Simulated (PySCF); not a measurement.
# C2H4GeO2 (SMILES O=[CH][GeH2][CH]=O) at 4 levels

We compute a comparison of 4 runs (HF/3-21G, HF/def2-SVP, B3LYP/6-31G*, SVWN5/6-311G**) of C2H4GeO2. The job is set up through a Python script.

The calculation is run with PySCF 2.14.0.

## 1. The molecule

C2H4GeO2 has 9 atoms, charge 0, and is taken as a singlet. As SMILES, `O=[CH][GeH2][CH]=O`. The shape comes from GFN2-xTB, which is rough for such elements, and wasn't checked as a minimum. This is one conformer, not always the lowest.

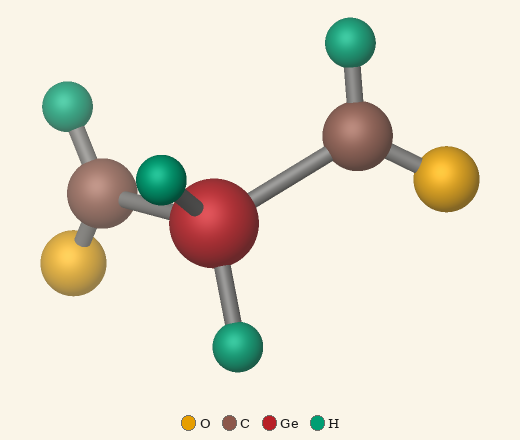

The structure, seen from a chosen angle (oxygen amber, carbon brown, germanium red, hydrogen teal).

## 2. Energy and forces at HF/3-21G (run 1)

calc.py

```python
import pyscf.grad
from pyscf import gto

mol = gto.Mole()
mol.atom = '''
O    2.051900   1.668370  -0.085940
C    1.303710   0.980010   0.541890
Ge   0.310000  -0.578790  -0.246450
C   -1.673820  -0.261170  -0.290750
O   -2.298210  -0.142870  -1.302310
H    1.119010   1.180450   1.617060
H    0.828670  -0.904960  -1.612960
H    0.536490  -1.745430   0.684640
H   -2.177740  -0.195610   0.694810
'''
mol.max_memory = 1860
mol.basis = '3-21g'
mol.verbose = 3
mol.charge = 0
mol.build()

mf = mol.RHF()
mf.conv_tol = 1e-10
mf.kernel()
if not mf.converged:
    mf = mf.newton().run(mf.mo_coeff, mf.mo_occ)

etot = mf.e_tot
print('E(%s) = %.9f' % ('HF', etot))
grad = mf.Gradients().kernel()
dip = mf.dip_moment()
pop, q = mf.mulliken_pop()
```

Run with:

```console
$ OMP_NUM_THREADS=1 python calc.py
```

Output:

```text
converged SCF energy = -2291.78552405905
[... 9 lines left out ...]
Dipole moment(X, Y, Z, Debye): -0.19486, -1.58334,  3.03533
[... 76 lines left out ...]
charge of    8H =      0.16697
```

Run time: 6 s. Hardware: 1 thread of Intel Xeon at 2.70GHz, shared host; peak memory 0.14 GiB.

## 3. Energy and forces at HF/def2-SVP (run 2)

input.py

```python
from pyscf import gto

mol = gto.M(
    atom=[
    ('O', (2.051900, 1.668370, -0.085940)),
    ('C', (1.303710, 0.980010, 0.541890)),
    ('Ge', (0.310000, -0.578790, -0.246450)),
    ('C', (-1.673820, -0.261170, -0.290750)),
    ('O', (-2.298210, -0.142870, -1.302310)),
    ('H', (1.119010, 1.180450, 1.617060)),
    ('H', (0.828670, -0.904960, -1.612960)),
    ('H', (0.536490, -1.745430, 0.684640)),
    ('H', (-2.177740, -0.195610, 0.694810)),
],
    basis='def2-svp',
    verbose=4,
    spin=0,
    max_memory=1860,
)

mf = mol.RHF()
mf.conv_tol = 1e-10
mf.kernel()
if not mf.converged:
    mf = mf.newton().run(mf.mo_coeff, mf.mo_occ)

e_final = mf.e_tot
print('Final energy', e_final)
grad = mf.nuc_grad_method().kernel()
dip = mf.dip_moment()
pop, q = mf.mulliken_pop()
```

Run with:

```console
$ OMP_NUM_THREADS=1 python input.py
```

Output:

```text
PySCF version 2.14.0

[... 67 lines left out ...]
converged SCF energy = -2302.65174449985
Final energy -2302.6517444998517
[... 11 lines left out ...]
Dipole moment(X, Y, Z, Debye): -0.16815, -1.67549,  3.07660
[... 118 lines left out ...]
charge of    8H =      0.04256
```

Wall time 16 s (1 thread of Intel Xeon at 2.70GHz, shared host); peak memory 0.25 GiB.

## 4. Energy and gradient at B3LYP/6-31G(d) (Cartesian functions) (run 3)

job.py

```python
# O=[CH][GeH2][CH]=O
import pyscf.grad
from pyscf import gto, dft

mol = gto.Mole()
mol.atom = [
    ('O', (2.051900, 1.668370, -0.085940)),
    ('C', (1.303710, 0.980010, 0.541890)),
    ('Ge', (0.310000, -0.578790, -0.246450)),
    ('C', (-1.673820, -0.261170, -0.290750)),
    ('O', (-2.298210, -0.142870, -1.302310)),
    ('H', (1.119010, 1.180450, 1.617060)),
    ('H', (0.828670, -0.904960, -1.612960)),
    ('H', (0.536490, -1.745430, 0.684640)),
    ('H', (-2.177740, -0.195610, 0.694810)),
]
mol.basis = '6-31g*'
mol.spin = 0
mol.verbose = 4
mol.max_memory = 1860
mol.cart = True
mol.charge = 0
mol.build()

ks = dft.RKS(mol, xc='b3lyp')
ks.conv_tol = 1e-10
ks.grids.level = 5
ks.kernel()
if not ks.converged:
    ks = ks.newton().run(ks.mo_coeff, ks.mo_occ)

energy = ks.e_tot
print('E = %.10f Eh' % energy)
grad = ks.Gradients().kernel()
ks.analyze()
```

Run with:

```console
$ OMP_NUM_THREADS=1 python job.py
```

Output:

```text
PySCF version 2.14.0

[... 112 lines left out ...]
MO #8   energy= -10.2940311385656  occ= 2
[... 18 lines left out ...]
MO #27  energy= -0.42649608302893  occ= 2
[... 18 lines left out ...]
MO #46  energy= 0.336475213216124  occ= 0
[... 18 lines left out ...]
MO #65  energy= 0.979980770208282  occ= 0
[... 18 lines left out ...]
MO #84  energy= 2.15600944775221   occ= 0
[... 18 lines left out ...]
MO #103 energy= 86.6833802501515   occ= 0
[... 115 lines left out ...]
Dipole moment(X, Y, Z, Debye): -0.23733, -1.17567,  2.58391
```

Run time: 53 s. Hardware: 1 thread of Intel Xeon at 2.70GHz, shared host; peak memory 1 GiB.

## 5. Energy and forces at SVWN5/6-311G(d,p) (run 4)

calc.py

```python
from pyscf import gto, dft

mol = gto.M(
    atom='''
O      2.051900     1.668370    -0.085940
C      1.303710     0.980010     0.541890
Ge     0.310000    -0.578790    -0.246450
C     -1.673820    -0.261170    -0.290750
O     -2.298210    -0.142870    -1.302310
H      1.119010     1.180450     1.617060
H      0.828670    -0.904960    -1.612960
H      0.536490    -1.745430     0.684640
H     -2.177740    -0.195610     0.694810
''',
    spin=0,
    max_memory=1860,
    verbose=4,
    basis='6-311g**',
)

ks = dft.RKS(mol, xc='svwn')
ks.conv_tol = 1e-10
ks.grids.level = 5
ks.kernel()
if not ks.converged:
    ks = ks.newton().run(ks.mo_coeff, ks.mo_occ)

energy = ks.e_tot
print('E(%s) = %.9f' % ('SVWN5', energy))
grad = ks.nuc_grad_method().kernel()
dip = ks.dip_moment()
pop, q = ks.mulliken_pop()
```

Run with:

```console
$ OMP_NUM_THREADS=1 python calc.py
```

Output:

```text
PySCF version 2.14.0

[... 87 lines left out ...]
converged SCF energy = -2301.09916549478
[... 13 lines left out ...]
Dipole moment(X, Y, Z, Debye): -0.26467, -1.10279,  2.57387
[... 150 lines left out ...]
charge of    8H =      0.12437
```

It took 42 s on 1 thread of Intel Xeon at 2.70GHz, shared host; peak memory 0.94 GiB.

## 6. Overview of the runs

| run | level | Cartesian functions | integration grid | energy (Eh) | dipole moment (D) | HOMO energy (eV) | LUMO energy (eV) | wall time |
| --- | --- | --- | --- | --- | --- | --- | --- | --- |
| 1 | HF/3-21G | no | – | -2291.785524 | 3.43 | -10.21 | 2.43 | 6 s |
| 2 | HF/def2-SVP | no | – | -2302.651744 | 3.51 | -10.50 | 2.09 | 16 s |
| 3 | B3LYP/6-31G* (Cartesian functions) | yes | 5 | -2305.767109 | 2.85 | -6.54 | -1.94 | 53 s |
| 4 | SVWN5/6-311G** | no | 5 | -2301.099165 | 2.81 | -5.65 | -3.24 | 42 s |

## 7. Results

| quantity | value |
| --- | --- |
| run 4: total energy | -2301.09917 Eh |
| run 4: dipole moment | 2.81 D |
| run 4: HOMO energy | -5.65 eV |
| run 4: LUMO energy | -3.24 eV |
| run 4: HOMO–LUMO gap | 2.41 eV |
| run 4: largest force on an atom | 0.639 eV/Å |

In words: The dipole moment (its size) runs from 2.81 D (SVWN5/6-311G**) to 3.51 D (HF/def2-SVP). The two ends differ in method and basis. The HOMO–LUMO gap runs from 2.41 eV (SVWN5/6-311G**) to 12.64 eV (HF/3-21G). Totals of different functionals can't be ranked against each other. All runs together took 2 min, the longest 53 s.
